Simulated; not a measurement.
# Transmission over the surface Brillouin zone: Σ5(310) grain boundary in bcc Ta with Ni (substitutional)

Electrons pass Σ5(310) grain boundary in bcc Ta with Ni (substitutional) along the stacking direction (PBE). Each point is one wave vector in the plane, which is kept on the way through; each spin is counted by itself, at the Fermi level. The mesh has 20 × 20 points. Spin–orbit coupling is left out. The cell repeats in the plane, so there is one such atom to every 17 Å².

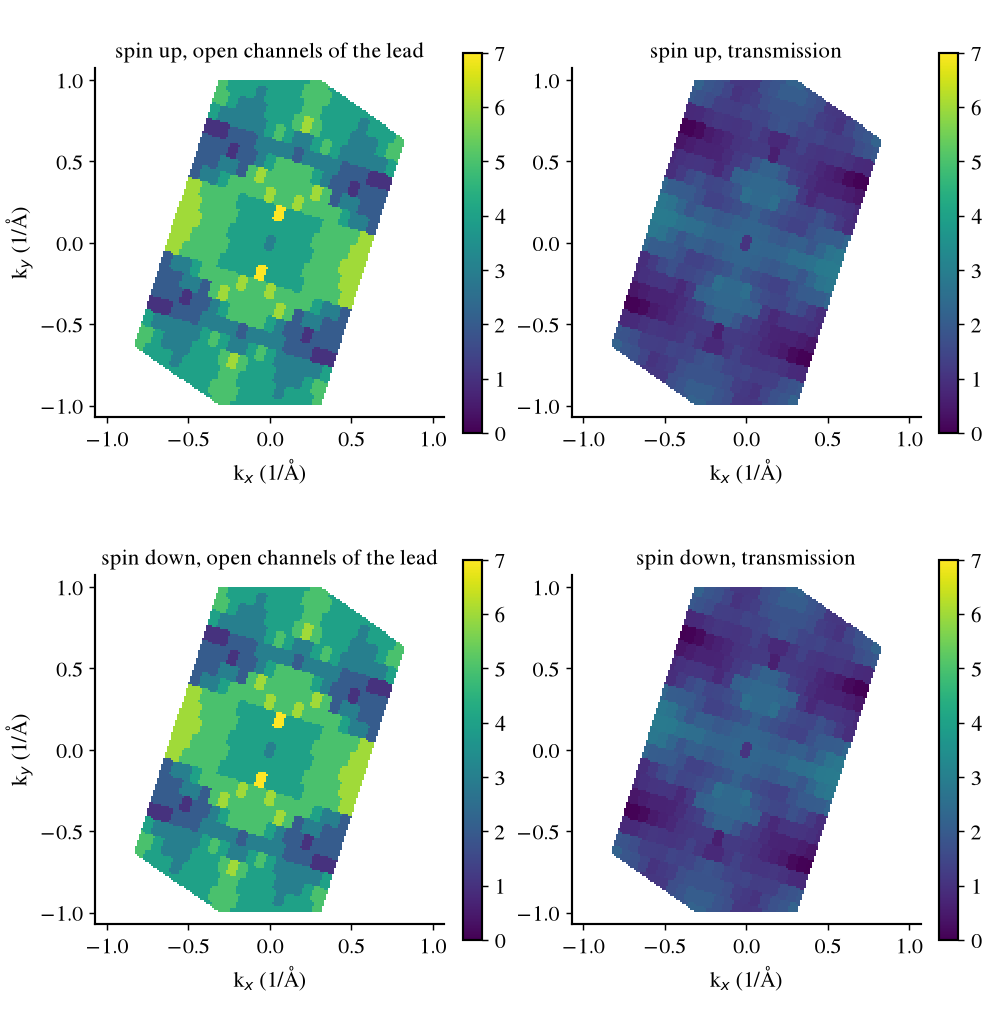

Averaged over the zone for spin up the lead offers 3.87 channels a cell and 1.5 pass, 39 %. Averaged over the zone for spin down the lead offers 3.87 channels a cell and 1.5 pass, 39 %.

Unless a measurement is named, the values are calculated.

Cost of the run (SCF and transmission, PBE, spin-polarised, Ta41Ni, 42 atoms, k-mesh 8×8×1, cutoff 420 eV): 45 min of wall time on 4 threads of Arm Neoverse V1, shared host.
